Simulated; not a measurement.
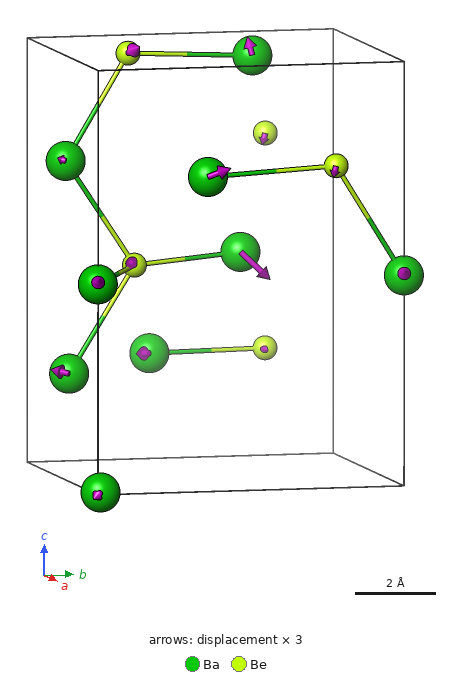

A relaxation of a crystal of Ba2Be (a generated structure, set up in P1) (coarse preliminary run). The starting structure is drawn; purple arrows show the displacements (the part carried along by the change of the cell is left out), 3 times their true length.

A ball-and-stick model of the cell of the calculation, seen slightly off an axis.

Method: DFT PBE, scalar-relativistic, plane waves, PAW. Set-up: plane-wave cutoff 420 eV; k-point mesh 4 × 4 × 2; occupations gaussian; smearing width 0.2 eV; no spin polarisation; cell and atoms relaxed; force threshold 0.025 eV/Å; at most 60 steps.

Which element moves most?

Barium: up to 0.35 Å, against 0.20 Å for beryllium.

Describe the change and its energy.

The largest move relative to the cell is that of a Ba atom, 0.35 Å along [2 3 −2]. Largest moves by element: Ba 0.35 Å, Be 0.20 Å. The volume changes by −0.7 %, with a 5.482 → 5.412 Å (−1.3 %), b 8.152 → 8.204 Å (+0.6 %), c 10.824 → 10.811 Å (−0.1 %), α 91.4° → 90.3°, β 89.9° → 90.0°, γ 90.0° → 89.8°. Among the contacts that change: Ba–Be 2.934 → 3.191 Å, Ba–Be 3.534 → 3.287 Å, Ba–Be 3.054 → 3.274 Å, Ba–Be 3.369 → 3.186 Å. Among the angles between lasting bonds that change: Ba–Be–Ba 115.6° → 124.0°, Ba–Be–Ba 117.5° → 124.9°, Ba–Be–Ba 78.3° → 71.0°. The space group stays P1 (No. 1). The energy falls by 29.3 meV per atom in 3 accepted moves (4 points after the start). The largest force component goes from 0.67 to 0.014 eV/Å. The pressure goes from 0.09 to −0.02 GPa. The SCF was repeated once at an unchanged geometry on a basis and grid sized afresh for the cell, which shifted the energy by less than 0.05 meV per atom at most. Cost: 4 min on 1 thread of Intel(R) Xeon(R) Platinum 8259CL CPU @ 2.50GHz (Skylake/Cascade Lake), on a shared host, peak memory 0.82 GiB.
